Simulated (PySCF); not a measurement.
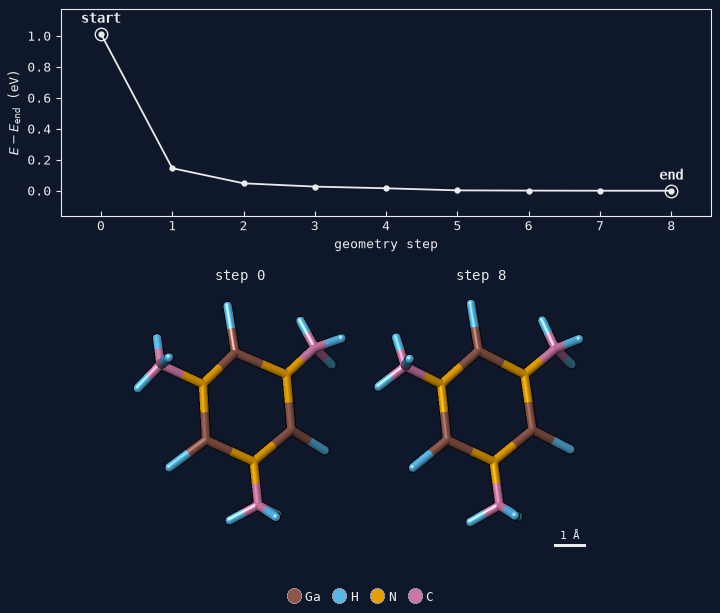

First and last geometry of a relaxation of C3H12Ga3N3, with the history of the run. The picture is a stick view, seen at a tilt.

The start comes from GFN2-xTB. Its atoms were then displaced at random by about 0.03 Å.

All numbers below come from PBE0-D3(BJ)/def2-SVP geometry optimisation, gas phase (PySCF). 

### What do the curves and the structures tell?

It converged. The energy falls by 1.014 eV in 8 geometry steps. The largest move after the best rigid fit is that of an H atom, 0.27 Å. By element the largest moves are H 0.27 Å, N 0.18 Å, C 0.14 Å, Ga 0.10 Å. Among the contacts that change: C–N 1.614 → 1.457 Å, Ga–N 1.940 → 1.838 Å, Ga–N 1.750 → 1.838 Å, C–H 1.175 → 1.106 Å. Bond angles that change, for instance: N–C–H 99.0° → 112.7°, H–C–H 118.3° → 106.5°, N–C–H 104.7° → 112.0°.

Timing: the PBE0-D3(BJ)/def2-SVP geometry optimisation behind this (21 atoms in its input) needed 5.8 min of wall time on 2 threads of Intel Xeon Platinum 8259CL, with a peak memory of 2 GiB. The host was shared with other jobs, which can slow a run.
